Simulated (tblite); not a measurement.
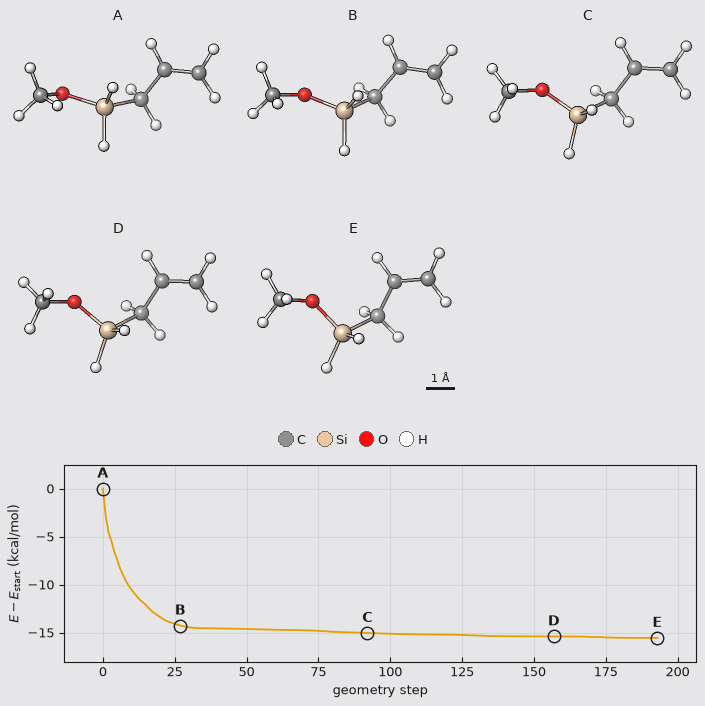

Frames of a relaxation of C4H10OSi, marked on the history of the run. A ball-and-stick model, seen at a tilt.

Theory: GFN2-xTB geometry optimisation, gas phase (tblite 0.8.0). 

Q: What happens along the run?

A: An H atom moves most after the best rigid fit: 1.46 Å. Largest moves by element: H 1.46 Å, O 0.78 Å, Si 0.50 Å, C 0.40 Å. Some distances before and after: O–Si 1.699 → 1.621 Å, C–Si 1.853 → 1.901 Å, C–C 1.293 → 1.321 Å, C–H 1.104 → 1.077 Å. Bond angles that change, for instance: Si–O–C 105.6° → 128.1°, C–Si–O 114.5° → 103.0°, C–C–Si 105.8° → 111.6°. Among other motions, groups turn about C–O by about 60°, C–Si by about 50°. Over 193 geometry steps the energy falls by 15.6 kcal/mol. From step 0 to 27: an H atom moves most (0.57 Å), energy −14.3 kcal/mol. From step 27 to 92: an H atom moves most (0.55 Å), energy −0.78 kcal/mol. From step 92 to 157: an H atom moves most (0.41 Å), energy −0.36 kcal/mol. From step 157 to 193: an H atom moves most (0.46 Å), energy −0.15 kcal/mol.

| step | E − E(0), kcal/mol |
| --- | --- |
| 0 | 0.00 |
| 1 | -2.87 |
| 2 | -4.58 |
| 3 | -5.46 |
| 4 | -6.59 |
| 5 | -7.40 |
| 6 | -8.32 |
| 7 | -8.97 |
| 8 | -9.62 |
| 9 | -10.11 |
| 10 | -10.53 |
| 20 | -13.39 |
| 29 | -14.40 |
| 39 | -14.56 |
| 49 | -14.61 |
| 58 | -14.69 |
| 68 | -14.74 |
| 77 | -14.84 |
| 87 | -14.98 |
| 97 | -15.09 |
| 106 | -15.16 |
| 116 | -15.19 |
| 126 | -15.25 |
| 135 | -15.35 |
| 145 | -15.38 |
| 154 | -15.39 |
| 164 | -15.40 |
| 174 | -15.49 |
| 183 | -15.54 |
| 193 | -15.55 |

A run of the GFN2-xTB geometry optimisation behind this (16 atoms in its input) needed 0.95 s on one thread of Arm Neoverse V2, with a peak memory of 0.18 GiB. The host was shared with other jobs.
